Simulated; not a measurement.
# Scatterers in a linear W chain, part 3 of 5

Wanted: T(E), conductance and thermopower of the chain with each of a few defects.

DFT PBE, plane waves, PAW; relaxation of a chain's period (the session's first sound run).

So far, conductance of the lead as this run defines it (G₀): step 3 (the wire at its relaxed period) 6.00.

**5. Relaxing the junction**

Level of this step: DFT PBE, plane waves, PAW; relaxation of a junction in a chain, ends held.

System of this step: linear W chain, CO placed at the side, top site. The cell holds 14 atoms: 12 W, 1 C and 1 O. Cell: a = 7.500 Å, b = 7.500 Å, c = 27.517 Å, α = 90.0°, β = 90.0°, γ = 90.0°. Regions: held atoms, 7 atoms (7 W); free atoms, 7 atoms (5 W, 1 C and 1 O). Vacuum lies along a and b. The structure's axis is c.

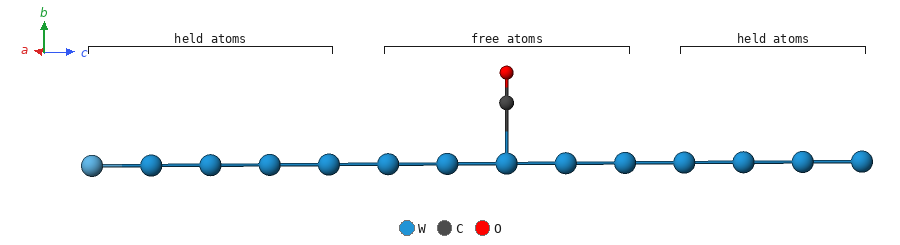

The cell of this step (tungsten blue, carbon dark grey, oxygen red). Some periodic images of atoms are drawn too.

7 atoms at the defect are free to relax, while 7 stay where the perfect chain has them, so that the ends still repeat as a lead.

Contents of input.yaml:

```yaml
crystal:
  lattice:
    - [7.5, 0.0, 0.0]
    - [0.0, 7.5, 0.0]
    - [0.0, 0.0, 27.5165634843]
  atoms:
    - { symbol: W, position: [0.5, 0.5, 0.0] }
    - { symbol: W, position: [0.5, 0.5, 0.083333333] }
    - { symbol: W, position: [0.5, 0.5, 0.166666667] }
    - { symbol: W, position: [0.5, 0.5, 0.25] }
    - { symbol: W, position: [0.5, 0.5, 0.333333333] }
    - { symbol: W, position: [0.5, 0.5, 0.416666667] }
    - { symbol: W, position: [0.5, 0.5, 0.5] }
    - { symbol: W, position: [0.5, 0.5, 0.583333333] }
    - { symbol: W, position: [0.5, 0.5, 0.666666667] }
    - { symbol: W, position: [0.5, 0.5, 0.75] }
    - { symbol: W, position: [0.5, 0.5, 0.833333333] }
    - { symbol: W, position: [0.5, 0.5, 0.916666667] }
    - { symbol: C, position: [0.5, 0.807813333, 0.5] }
    - { symbol: O, position: [0.5, 0.961146667, 0.5], spin: 0.3 }
magnetization:
  spin_polarized: true
kpoints:
  mp_grid: { grid: [1, 1, 3] }
scf:
  occupations: { method: fermi_dirac, width: 0.05 }
hamiltonian:
  xc: pbe
relax:
  constraints: [{ sites: [0, 1, 2, 3, 9, 10, 11] }]
  f_tol: 0.03
  max_steps: 40
```

Command:

```console
$ dft run input.yaml --threads 4 --pin off --max-ram 8192MiB --backend cpu --events-out ev --progress --plain --runs-dir out
```

Numbers of over 12 decimals in the logs are rounded to 6 here.

What it wrote:

```text
[...]
Crystal: 14 atoms, lattice volume = 1547.807 Å³
Basis set: ecut = 420 eV, 30307 PW (Γ), exchange–correlation on 108×108×384 points (8 copies of the dense FFT grid, shifted against one another)
Bands: 107, of which v1, the nominal top of the filled ones, is band 89 counted from 1 (88 counted from 0)
Symmetry: 4 space group operations
[...]
k-points: 2 of 3
[...]
Starting moments: Σ|m| = 0.3 μB on 1 of 14 sites
[...]
SCF iter   1: F=—  HF=-125371.635962 eV  |F-HF|=—  |Δ(HF+E_count)|=         —  Δρ=1.67e-2 (↑1.61e-2 ↓1.67e-2)  dr2=2.45e1  dr2_m=4.98e-2  M=0.035 μB ∫|m|=0.099 μB  β_m=0.30  ethr=3.10e-3  ⟨swp⟩=6.5  Hψ=1595  notcnv=0
[...]
SCF iter  48: F=-125368.353914 eV  HF=-125368.353918 eV  |F-HF|=3.81e-6  |Δ(HF+E_count)|=   3.82e-6  Δρ=7.27e-6 (↑5.75e-6 ↓7.27e-6)  dr2=4.63e-6  dr2_m=2.63e-7  M=1.084 μB ∫|m|=16.567 μB  ethr=1.43e-9  ⟨swp⟩=2.0  Hψ=1316  notcnv=0
[...]
SCF 1 converged in 48 iterations: F = -125368.353914 eV  dr2 = 4.63e-6
[...]
relax step   1: F+E_penalty+E_count = -125368.35391440 eV  Δ(F+E_penalty+E_count) = +0.000e0 eV  max|allowed force component| = 3.434e0 eV/Å  Δτ_max = 0.0000 Å  (48 SCF iters, dr2 threshold 2.25e-5 eV, accepted)
[...]
SCF iter  11: F=-125369.154590 eV  HF=-125369.154595 eV  |F-HF|=4.53e-6  |Δ(HF+E_count)|=   8.89e-5  Δρ=2.24e-5 (↑2.24e-5 ↓1.35e-5)  dr2=1.06e-5  dr2_m=3.74e-6  M=1.231 μB ∫|m|=16.596 μB  ethr=1.42e-8  ⟨swp⟩=2.0  Hψ=1441  notcnv=0
SCF 2 converged in 11 iterations: F = -125369.154590 eV  dr2 = 1.06e-5
relax step   2: F+E_penalty+E_count = -125369.15459017 eV  Δ(F+E_penalty+E_count) = -8.007e-1 eV  max|allowed force component| = 1.342e0 eV/Å  Δτ_max = 0.1970 Å  (11 SCF iters, dr2 threshold 1.00e-4 eV, accepted)
SCF iter   1: F=—  HF=-125369.163640 eV  |F-HF|=—  |Δ(HF+E_count)|=         —  Δρ=1.31e-3 (↑1.31e-3 ↓1.15e-3)  dr2=3.25e-2  dr2_m=4.29e-3  M=1.274 μB ∫|m|=16.576 μB  β_m=0.65  ethr=1.21e-3  ⟨swp⟩=4.0  Hψ=824  notcnv=0
[...]
SCF iter   6: F=-125369.167673 eV  HF=-125369.167701 eV  |F-HF|=2.76e-5  |Δ(HF+E_count)|=   5.24e-5  Δρ=4.12e-5 (↑4.12e-5 ↓2.20e-5)  dr2=4.42e-5  dr2_m=1.21e-5  M=1.271 μB ∫|m|=16.551 μB  ethr=2.58e-8  ⟨swp⟩=2.0  Hψ=1375  notcnv=0
SCF 3 converged in 6 iterations: F = -125369.167673 eV  dr2 = 4.42e-5
relax step   3: F+E_penalty+E_count = -125369.16767300 eV  Δ(F+E_penalty+E_count) = -1.308e-2 eV  max|allowed force component| = 1.817e-1 eV/Å  Δτ_max = 0.0518 Å  (6 SCF iters, dr2 threshold 1.00e-4 eV, accepted)
[... from here on, the SCF cycles and remarks between the steps are left out ...]
relax step   4: F+E_penalty+E_count = -125369.17488001 eV  Δ(F+E_penalty+E_count) = -7.207e-3 eV  max|allowed force component| = 1.662e-1 eV/Å  Δτ_max = 0.0890 Å  (11 SCF iters, dr2 threshold 2.06e-6 eV, accepted)
relax step   5: F+E_penalty+E_count = -125369.19227445 eV  Δ(F+E_penalty+E_count) = -1.739e-2 eV  max|allowed force component| = 2.320e-1 eV/Å  Δτ_max = 0.1429 Å  (8 SCF iters, dr2 threshold 1.73e-6 eV, accepted)
relax step   6: F+E_penalty+E_count = -125369.23442054 eV  Δ(F+E_penalty+E_count) = -4.215e-2 eV  max|allowed force component| = 3.602e-1 eV/Å  Δτ_max = 0.1925 Å  (10 SCF iters, dr2 threshold 4.51e-5 eV, accepted)
relax step   7: F+E_penalty+E_count = -125369.31335523 eV  Δ(F+E_penalty+E_count) = -7.893e-2 eV  max|allowed force component| = 4.152e-1 eV/Å  Δτ_max = 0.1904 Å  (14 SCF iters, dr2 threshold 1.00e-4 eV, accepted)
relax step   8: F+E_penalty+E_count = -125369.44598807 eV  Δ(F+E_penalty+E_count) = -1.326e-1 eV  max|allowed force component| = 4.690e-1 eV/Å  Δτ_max = 0.1950 Å  (15 SCF iters, dr2 threshold 1.00e-4 eV, accepted)
relax step   9: F+E_penalty+E_count = -125369.66499710 eV  Δ(F+E_penalty+E_count) = -2.190e-1 eV  max|allowed force component| = 5.988e-1 eV/Å  Δτ_max = 0.1948 Å  (18 SCF iters, dr2 threshold 1.00e-4 eV, accepted)
relax step  10: F+E_penalty+E_count = -125370.52535321 eV  Δ(F+E_penalty+E_count) = -8.604e-1 eV  max|allowed force component| = 9.993e-1 eV/Å  Δτ_max = 0.1948 Å  (36 SCF iters, dr2 threshold 1.00e-4 eV, accepted)
relax step  11: F+E_penalty+E_count = -125370.73847173 eV  Δ(F+E_penalty+E_count) = -2.131e-1 eV  max|allowed force component| = 9.065e-1 eV/Å  Δτ_max = 0.1946 Å  (7 SCF iters, dr2 threshold 1.00e-4 eV, accepted)
relax step  12: F+E_penalty+E_count = -125370.89817843 eV  Δ(F+E_penalty+E_count) = -1.597e-1 eV  max|allowed force component| = 1.677e0 eV/Å  Δτ_max = 0.1934 Å  (8 SCF iters, dr2 threshold 1.00e-4 eV, accepted)
relax step  13: F+E_penalty+E_count = -125371.02891673 eV  Δ(F+E_penalty+E_count) = -1.307e-1 eV  max|allowed force component| = 2.294e0 eV/Å  Δτ_max = 0.1900 Å  (9 SCF iters, dr2 threshold 1.00e-4 eV, accepted)
relax step  14: F+E_penalty+E_count = -125371.07225946 eV  Δ(F+E_penalty+E_count) = -4.334e-2 eV  max|allowed force component| = 2.573e-1 eV/Å  Δτ_max = 0.0964 Å  (7 SCF iters, dr2 threshold 1.00e-4 eV, accepted)
relax step  15: F+E_penalty+E_count = -125371.07368227 eV  Δ(F+E_penalty+E_count) = -1.423e-3 eV  max|allowed force component| = 2.449e-1 eV/Å  Δτ_max = 0.1683 Å  (10 SCF iters, dr2 threshold 4.14e-6 eV, accepted)
relax step  16: F+E_penalty+E_count = -125371.09441105 eV  Δ(F+E_penalty+E_count) = -2.073e-2 eV  max|allowed force component| = 1.175e-1 eV/Å  Δτ_max = 0.1318 Å  (8 SCF iters, dr2 threshold 3.75e-6 eV, accepted)
relax step  17: F+E_penalty+E_count = -125371.09774389 eV  Δ(F+E_penalty+E_count) = -3.333e-3 eV  max|allowed force component| = 5.421e-2 eV/Å  Δτ_max = 0.0864 Å  (9 SCF iters, dr2 threshold 3.18e-6 eV, accepted)
relax step  18: F+E_penalty+E_count = -125371.09853113 eV  Δ(F+E_penalty+E_count) = -7.872e-4 eV  max|allowed force component| = 6.465e-2 eV/Å  Δτ_max = 0.0644 Å  (10 SCF iters, accepted)
relax step  19: F+E_penalty+E_count = -125371.09859328 eV  Δ(F+E_penalty+E_count) = -6.215e-5 eV  max|allowed force component| = 3.179e-2 eV/Å  Δτ_max = 0.0072 Å  (7 SCF iters, accepted)
SCF iter   1: F=—  HF=-125371.099468 eV  |F-HF|=—  |Δ(HF+E_count)|=         —  Δρ=3.27e-5 (↑3.27e-5 ↓2.75e-5)  dr2=2.65e-5  dr2_m=3.16e-6  M=1.497 μB ∫|m|=24.786 μB  β_m=0.65  ethr=6.28e-8  ⟨swp⟩=3.0  Hψ=877  notcnv=0  defer=6
[...]
SCF iter   5: F=-125371.098606 eV  HF=-125371.098606 eV  |F-HF|=7.28e-9  |Δ(HF+E_count)|=   6.93e-8  Δρ=9.01e-7 (↑8.73e-7 ↓9.01e-7)  dr2=2.90e-8  dr2_m=8.37e-9  M=1.498 μB ∫|m|=24.786 μB  ethr=3.65e-11  ⟨swp⟩=2.5  Hψ=1450  notcnv=0
SCF 20 converged in 5 iterations: F = -125371.098606 eV  dr2 = 2.90e-8
relax step  20: F+E_penalty+E_count = -125371.09860610 eV  Δ(F+E_penalty+E_count) = -1.281e-5 eV  max|allowed force component| = 1.341e-3 eV/Å  Δτ_max = 0.0012 Å  (5 SCF iters, accepted)
NSCF: frozen V_eff on 2 k-points
the band table was solved once a step of the walk had ended and its energy, with any forces and stress, was formed, with the checks that follow a solve (1911 applications of the Hamiltonian). They found nothing against the state; the energy, forces and stress were not computed again (output.eigenvalues in the input reference)
an SCF from ferrimagnetic starting moments (-1.64, 1.78, -1.62, 2.05, 1.28, -2.00, 1.41, -2.00, 1.28, 2.05, -1.62, 1.78, 0.00, 0.30 Bohr magnetons, atom by atom) was not made, so that it is not known whether that order lies lower: the deck asks for what bars it, or types moments that do (magnetization.spin_polarized, in the input reference, names some of the keys), or the run goes by scf.lower_state_search: light, the default, which as a rule tries one only behind a close that has lost an order of both signs, or on which an open d or half-filled 4f shell of a PAW file has lost a moment that was set nearer to Hund's than to what is left; [rest of the remark cut]
SCF converged after 5 iterations
Magnetization: 1.4979 μB (89.7489 up, 88.2511 down)
Absolute magnetization: 24.7883 μB (∫|ρ↑−ρ↓|, with the PAW one-centre terms)
[...]
Per-site moments (μB) at R_I (Å): [(-1.131001, 0.945882), (1.234271, 0.945882), (-1.115952, 0.945882), (1.430905, 0.945882), (-0.819392, 0.908881), (0.700334, 0.908881), (-0.679296, 0.797220), (0.700334, 0.908881), (-0.819392, 0.908881), (1.430905, 0.945882), (-1.115952, 0.945882), (1.234271, 0.945882), (-0.00475575, 0.484666), (-0.042640, 0.484666)]
Free energy (F): -125371.098606 eV
[...]
Internal energy: -125370.960927 eV  (E = F + TS)
E sigma→0 (E₀):  -125371.029766 eV
Entropy (-TS):   -0.137679 eV (-9.834 meV/atom)
Fermi energy:    -0.953267 eV
[...]
--- Forces (eV/Å), atoms counted from 1 ---
  atom   1  W      0.00000000    -0.09114457     0.00000000
  atom   2  W      0.00000000     0.08170381    -0.51021165
  atom   3  W      0.00000000     0.03319819     1.58918773
  atom   4  W     -0.00000000    -0.06898256     1.01463645
  atom   5  W      0.00000000     0.00030676    -0.00130469
  atom   6  W      0.00000000    -0.00065594     0.00134071
  atom   7  W      0.00000000     0.00064906     0.00000000
  atom   8  W      0.00000000    -0.00065594    -0.00134071
  atom   9  W      0.00000000     0.00030676     0.00130469
  atom  10  W     -0.00000000    -0.06898256    -1.01463645
  atom  11  W      0.00000000     0.03319819    -1.58918773
  atom  12  W      0.00000000     0.08170381     0.51021165
  atom  13  C      0.00000000     0.00033153     0.00000000
  atom  14  O      0.00000000    -0.00083723     0.00000000
  max |Σ_I F_I| component: 1.39e-4 eV/Å
--- Band table (eV) ---
  k-point 0 ↑: bands = [... 85 lower, -1.3177, -1.2509, -1.2310, -1.0813, -1.0773, -0.7832, -0.6532, -0.4676, ... 14 higher]
  k-point 1 ↑: bands = [... 85 lower, -1.2468, -1.2303, -1.0959, -1.0872, -1.0066, -0.8200, -0.6124, -0.5136, ... 14 higher]
  k-point 0 ↓: bands = [... 85 lower, -1.1545, -1.0812, -1.0398, -1.0335, -0.7919, -0.5622, -0.3447, -0.2944, ... 14 higher]
  k-point 1 ↓: bands = [... 85 lower, -1.1849, -1.0529, -1.0338, -0.9233, -0.7605, -0.5440, -0.5083, -0.2768, ... 14 higher]
--- Relaxed structure (20 steps of the walk, 20 accepted, 0 SCFs on fresh bases) ---
  F+E_penalty+E_count = -125371.09860610 eV   max|allowed force component| = 1.341e-3 eV/Å
  atoms:
    - { symbol: W, position: [0.5, 0.5, 0.0] }
    - { symbol: W, position: [0.5, 0.5, 0.083333333] }
    - { symbol: W, position: [0.5, 0.5, 0.166666667] }
    - { symbol: W, position: [0.5, 0.5, 0.250000] }
    - { symbol: W, position: [0.5, 0.613862, 0.342308] }
    - { symbol: W, position: [0.5, 0.433670, 0.405550] }
    - { symbol: W, position: [0.5, 0.458300, 0.500000] }
    - { symbol: W, position: [0.5, 0.433670, 0.594450] }
    - { symbol: W, position: [0.5, 0.613862, 0.657692] }
    - { symbol: W, position: [0.5, 0.5, 0.750000] }
    - { symbol: W, position: [0.5, 0.5, 0.833333333] }
    - { symbol: W, position: [0.5, 0.5, 0.916666667] }
    - { symbol: C, position: [0.5, 0.715987, 0.500000] }
    - { symbol: O, position: [0.5, 0.872647, 0.500000] }
```

The job ended after 7.4 min (4 threads of Intel Xeon Platinum 8488C (Sapphire Rapids), shared host; peak memory 3.3 GiB).

Relaxation path:

```csv
step,energy less that of the first step (eV),largest force component (eV/Å)
1,0.0000,3.4336
2,-0.8007,1.3416
3,-0.8138,0.1817
4,-0.8210,0.1662
5,-0.8384,0.2320
6,-0.8805,0.3602
7,-0.9594,0.4152
8,-1.0921,0.4690
9,-1.3111,0.5988
10,-2.1714,0.9993
11,-2.3846,0.9065
12,-2.5443,1.6766
13,-2.6750,2.2944
14,-2.7183,0.2573
15,-2.7198,0.2449
16,-2.7405,0.1175
17,-2.7438,0.0542
18,-2.7446,0.0646
19,-2.7447,0.0318
20,-2.7447,0.0013
```

The run keeps the 4 symmetry operations that it works with, so distortions that break them were not tested.

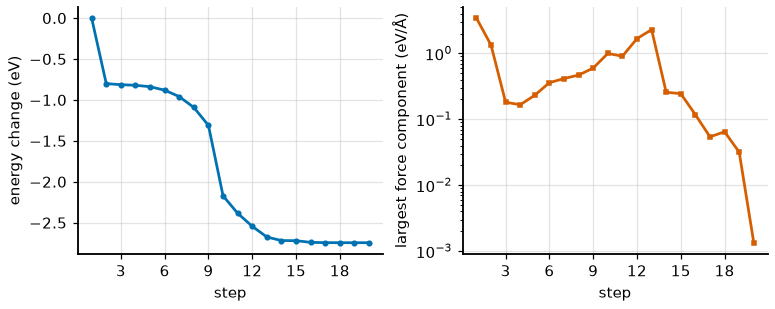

Energy and largest force along the relaxation.

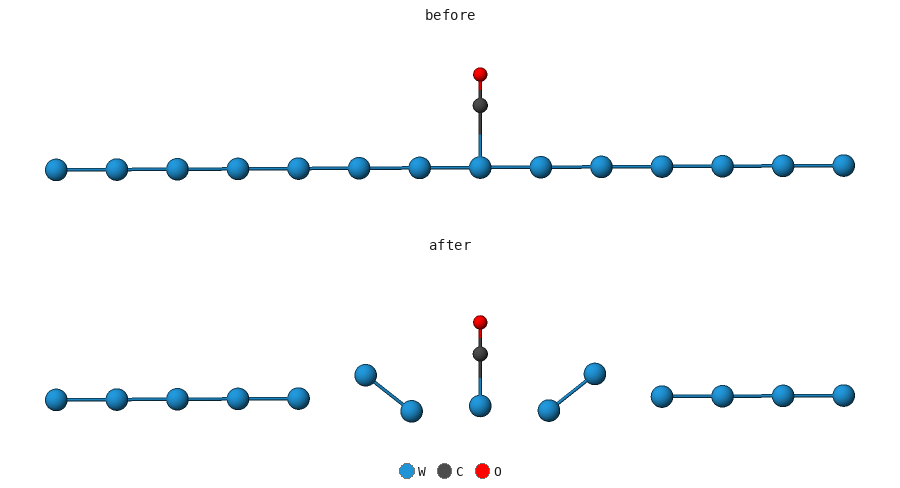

The structure before and after the relaxation, drawn at the same scale.

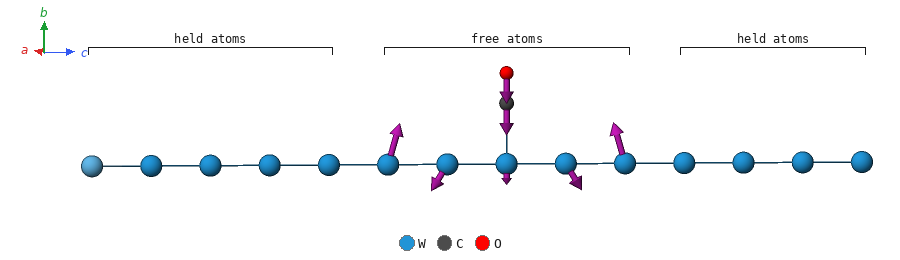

Displacements in the relaxation, exaggerated; the longest in the cell stands for 0.89 Å. Some periodic images of atoms are drawn too.

The atoms that moved most (Å):

```
atom     dx      dy      dz  length
  W5  0.000   0.854   0.247   0.889
  W9  0.000   0.854  -0.247   0.889
 C13  0.000  -0.689   0.000   0.689
 O14  0.000  -0.664   0.000   0.664
  W6  0.000  -0.497  -0.306   0.584
  W8  0.000  -0.497   0.306   0.584
  W7  0.000  -0.313   0.000   0.313
```

Numbers from this step:

| Property | Result |
| --- | --- |
| energy at zero smearing | -125371.0298 eV |
| total moment | 1.498 μB |
| absolute moment | 24.79 μB |

Site moment by atom:

| atom | site moment (μB) |
| --- | --- |
| W1 | -1.13 |
| W2 | 1.23 |
| W3 | -1.12 |
| W4 | 1.43 |
| W5 | -0.82 |
| W6 | 0.70 |
| W7 | -0.68 |
| W8 | 0.70 |
| W9 | -0.82 |
| W10 | 1.43 |
| W11 | -1.12 |
| W12 | 1.23 |
| C13 | 0.00 |
| O14 | -0.04 |

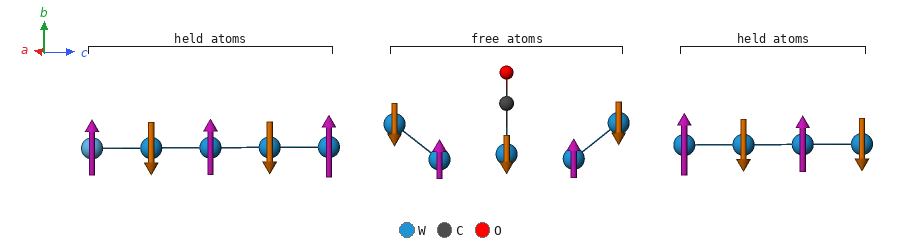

Site moment as arrows, the longest 1.43 μB. Up and down stand for the sign. Arrows give size and sign along the axis of quantisation, drawn up and down the page. The two directions have two colours. Some periodic images of atoms are drawn too.

The largest force component on a free atom ends at 0.001 eV/Å, under the limit of 0.03. C ends nearest to O at 1.17 Å and W at 1.93 Å. 4 atoms of the wire itself, hydrogen apart, moved by over 0.45 Å, up to 0.89 Å.

(Part 3 of 5 ends here.)

[Logs are printed without paths, hosts, clocks, repeated set-up lines and the standing remarks that a program may print on its own settings, such as how far it seeks lower states.]

[Hosts, paths, dates, database ids (printed as entryN), source tags and the programs' standing remarks are cut or masked in the printed files.]
